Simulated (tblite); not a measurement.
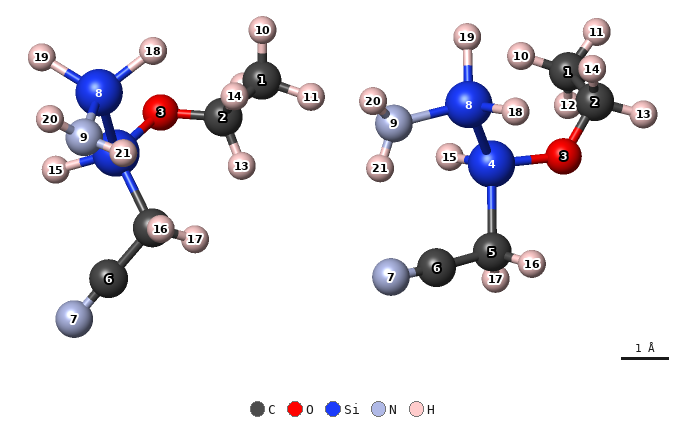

Two geometries of C4H12N2OSi2, drawn at one scale. One is the start of a relaxation, the other its converged end. Style: ball-and-stick. Shown from a free direction.

Theory: GFN2-xTB geometry optimisation, gas phase in tblite 0.8.0. 

Which of the two is the end point?

The right one is the relaxed one. Over 247 geometry steps the energy falls by 109.2 kJ/mol. H21 moves most after the best rigid fit: 2.32 Å. By element the largest moves are H 2.32 Å, N 1.95 Å, O 1.77 Å, C 0.94 Å, Si 0.77 Å. Among the contacts that change: O3–Si4 1.704 → 1.628 Å, Si4–Si8 2.234 → 2.303 Å, Si8–N9 1.780 → 1.716 Å, C5–C6 1.469 → 1.418 Å. Bond angles that change, for instance: O3–Si4–C5 113.6° → 98.5°, C2–O3–Si4 115.8° → 127.8°, O3–C2–H13 115.3° → 106.5°. Among other motions, groups turn about O3–Si4 by about 140°, C2–O3 by about 120°, Si4–C5 by about 70°. The run took 4.3 s on 1 thread of Arm Neoverse N1, on a shared host.
